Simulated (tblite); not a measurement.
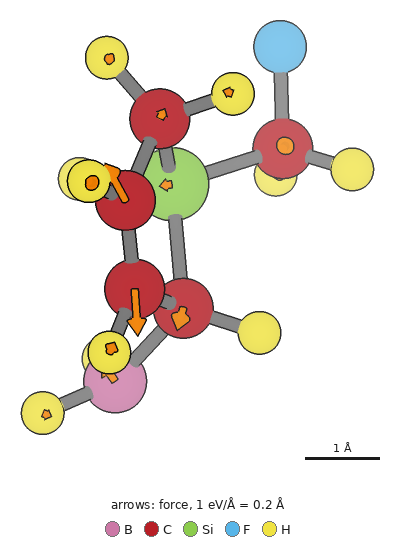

Starting geometry of C5H10BFSi with the computed forces as orange arrows. Style: ball-and-stick. Shown from a free direction.

Method: GFN2-xTB geometry optimisation, gas phase in tblite. 

> Is this structure relaxed? If not, where do the atoms go?

It isn't relaxed: the largest force vector, on a C atom, is 3.86 eV/Å. The final displacements have little in common with the starting forces (cosine between the two patterns 0.15). The energy falls by 22.1 kcal/mol in 139 geometry steps. An H atom moves most after the best rigid fit: 0.83 Å. By element the largest moves are H 0.83 Å, B 0.46 Å, C 0.33 Å, F 0.29 Å, Si 0.12 Å. Among the contacts that change: C–Si 1.844 → 1.925 Å, C–Si 1.877 → 1.935 Å, C–H 1.131 → 1.080 Å, B–C 1.597 → 1.547 Å. Bond angles that change, for instance: B–C–C 108.0° → 116.3°, C–Si–H 109.3° → 117.3°, C–Si–H 115.5° → 107.4°. Groups turn about C–Si by about 30°, C–Si by about 25°, C–Si by about 25°.

Run time: the GFN2-xTB geometry optimisation behind this (18 atoms in its input) needed 1.7 s of wall time on one thread of Arm Neoverse N1, with a peak memory of 0.18 GiB. The host was shared with other jobs, which can slow a run.
